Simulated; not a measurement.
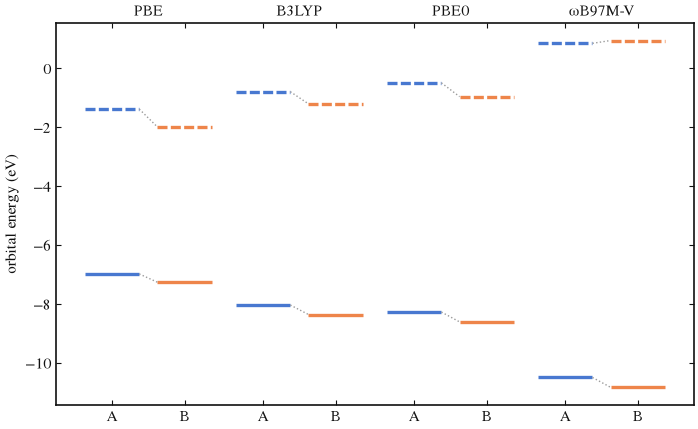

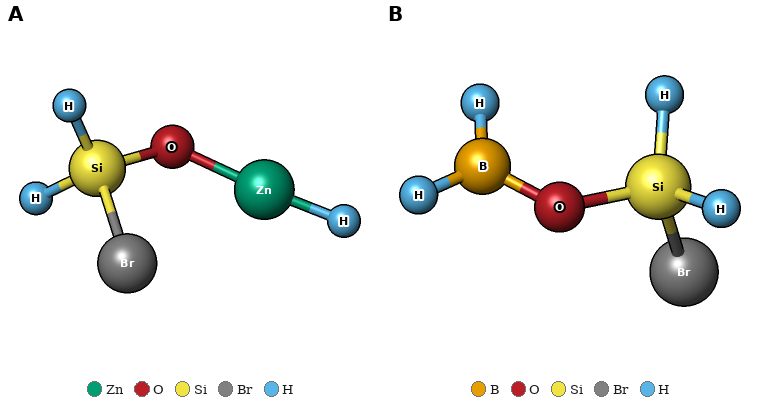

One change: A, ZnSiH₃OBr (SMILES [ZnH][O][SiH2]Br), becomes B, BSiH₄OBr (SMILES BO[SiH2]Br). ZnH on O is replaced by BH₂. HOMO (solid) and LUMO (dashed) computed in def2-TZVPP at PBE0-D4/def2-TZVP geometries, both minima by their frequencies, gas phase. Empty levels above zero depend strongly on the basis.

Q: What does the change do to HOMO and LUMO?

A: PBE: the HOMO falls by 0.28 eV, the LUMO falls by 0.61 eV, and the separation goes from 5.60 to 5.27 eV. B3LYP: the HOMO falls by 0.32 eV, the LUMO falls by 0.41 eV, and the separation goes from 7.24 to 7.15 eV. PBE0: the HOMO falls by 0.33 eV, the LUMO falls by 0.47 eV, and the separation goes from 7.78 to 7.65 eV. ωB97M-V: the HOMO falls by 0.34 eV, the LUMO rises by 0.10 eV, and the separation goes from 11.35 to 11.78 eV.

Q: Do the functionals agree on the effect?

A: Not on every direction; the HOMO shift lies between −0.34 and −0.28 eV and the LUMO shift between −0.61 and 0.10 eV, while the separations themselves differ by up to 6.5 eV between functionals.

Known limits of this run: one conformer of each flexible molecule.
